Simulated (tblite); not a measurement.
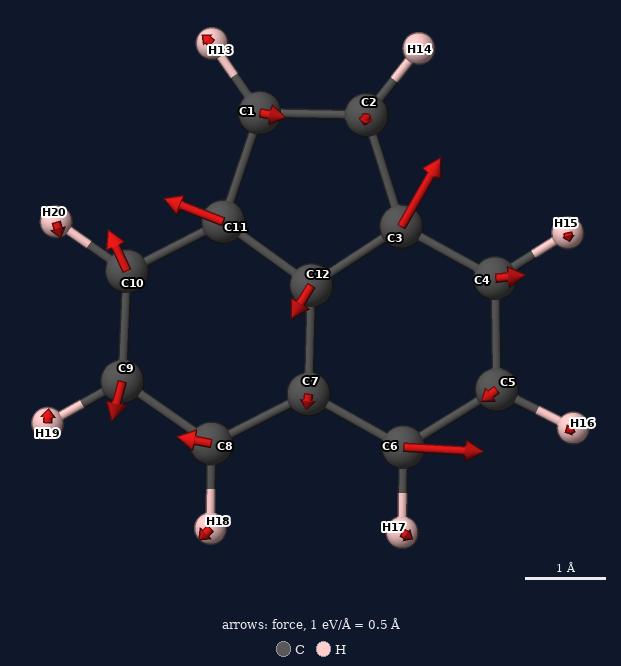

Starting geometry of C₁₂H₈ with the computed forces as red arrows. Style: ball-and-stick. Shown face on.

Computed with GFN2-xTB geometry optimisation, gas phase in tblite 0.8.0. 

**What follows when this structure is relaxed?**

It isn't relaxed: the largest force vector, on C atoms, is 2.07 eV/Å. The final displacements follow the starting forces only in part (cosine between the two patterns 0.46). After 20 geometry steps the energy has fallen by 24.3 kJ/mol. The largest move after the best rigid fit is that of H17, 0.15 Å. Largest moves by element: H 0.15 Å, C 0.07 Å. Some distances before and after: C3–C12 1.365 → 1.412 Å, C6–C7 1.379 → 1.415 Å, C11–C12 1.377 → 1.412 Å, C7–C8 1.386 → 1.415 Å. Bond angles that change, for instance: C6–C7–C8 124.1° → 128.7°, C11–C10–H20 118.4° → 122.1°, C10–C9–H19 121.6° → 118.0°. Cost: 1.7 s on 2 threads of Intel(R) Xeon(R) Processor @ 2.50GHz, on a shared host.
